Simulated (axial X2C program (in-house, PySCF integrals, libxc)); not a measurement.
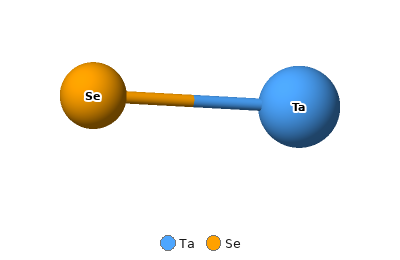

The molecule at the reference distance of 2.259 Å.

Relativistic diatomic calculation, with input and output: TaSe

TaSe, single determinant with M_S = 3/2 and |Λ| = 0. Computed at this level: PBE0, spin-free X2C-1e, Ta dyall-cv3z, Se dyall-cv3z (cores contracted) (axial X2C program (in-house, PySCF integrals, libxc)).

**Input file**
```
{"zs": [73, 34], "q": 0, "bas": ["dyall-cv3z", "dyall-cv3z"], "levels": ["PBE0", "HF", "B3LYP"], "cc": true, "r0": 2.33, "thr": -1.0, "nmax": 90, "npts": 10, "nst": 2, "ntry": 6}
```

The line is the task of a batch: nuclear charges, charge, bases, the levels to run, a first guess of the distance and further settings. This report covers PBE0 without spin-orbit coupling. The log is that of the reference distance 2.259 Å, started from orbitals converged before.

The run was one of a batch that the task file lists, launched with:
```bash
python <driver script> task.json out
```

**Log**
```
spin-free X2C-1e  PBE0
basis functions 287  fitting functions 1494  grid points 5803
iter        total energy     max residual
   1     -18034.971024404     5.22e-05
   2     -18034.971024435     4.77e-05
   3     -18034.971024438     4.29e-05
   4     -18034.971024462     2.61e-05
   5     -18034.971024464     2.14e-05
   6     -18034.971024466     7.50e-06
converged
one-electron -25961.62405577  Coulomb 7754.32058934  exact exchange -100.62065907  xc functional -308.46249768  nuclear repulsion 581.41559872
```

**The points of the curve**

```tsv
R (Å)	E (hartree)	dipole (D; origin at the first atom, positive when the second is positive)	highest filled (eV)	lowest empty (eV)
2.123	−18034.961501	−4.16	−5.03	−2.42
2.191	−18034.968999	−4.42	−5.15	−2.51
2.259	−18034.971024	−4.68	−5.27	−2.59
2.338	−18034.968213	−4.96	−5.40	−2.69
2.417	−18034.961396	−5.21	−5.52	−2.78
```

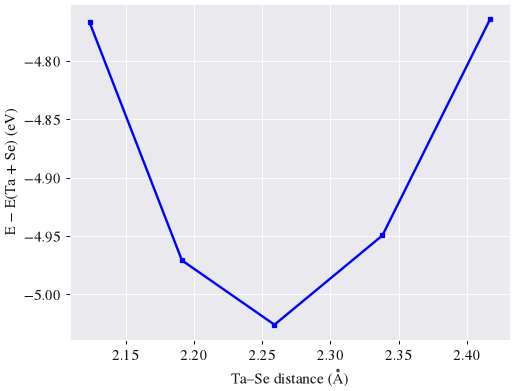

Energy at 5 bond lengths, for one set of occupations held fixed; the line joins the points. A polynomial of degree 3 through 5 points gives rₑ = 2.255 Å, ωₑ = 349.1 cm⁻¹ and Bₑ = 0.05981 cm⁻¹. The minimum lies 5.03 eV below Ta + Se, each computed as one determinant at the same level.

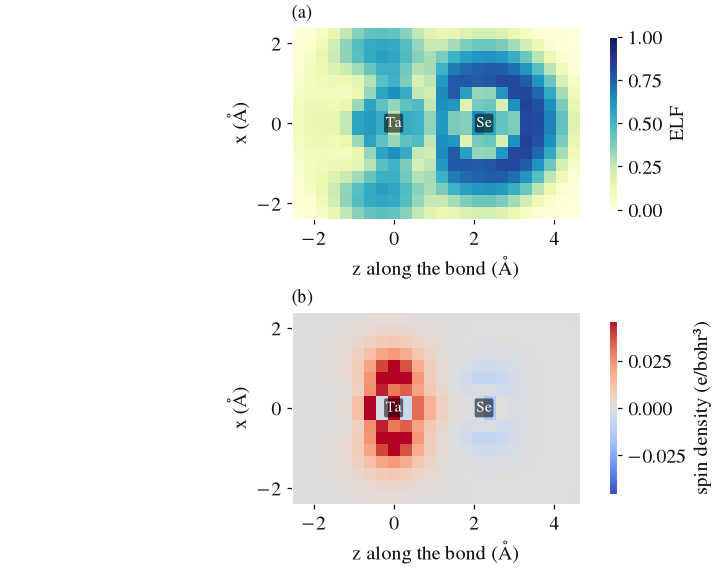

(a) electron localisation function; (b) spin density, in a plane that holds the axis, at 2.26 Å, on points 0.3 Å apart (one half computed, the other mirrored); the structure near the nuclei is finer than these points.

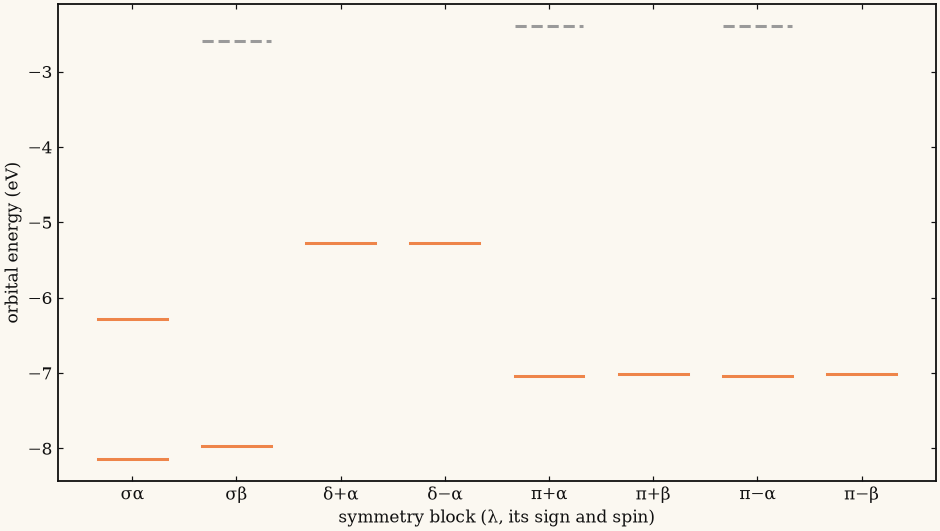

Orbital energies near the frontier at 2.26 Å, filled (solid) and empty (dashed); a label such as π−α means λ = −1 and α spin. The highest filled orbital (δ−α; 99 % Ta d) lies at −5.27 eV, the lowest empty one (σβ; 68 % Ta s, 20 % Ta p) at −2.59 eV.

**Results in brief**

| quantity | value |
| --- | --- |
| outcome | converged |
| bond length rₑ | 2.255 Å |
| ωₑ | 349.1 cm⁻¹ |
| energy at the minimum | −18034.97103 hartree |
| depth below the fragments | 5.03 eV |
| largest ⟨S²⟩ along the curve | 3.86 |
| hardware | 1 thread of Arm Neoverse V1, 24 GiB of memory available, shared host |
| wall time | 17 s |
| peak memory | 0.86 GiB |

**Notes**

Limits: 5 of the 10 points asked for were kept.
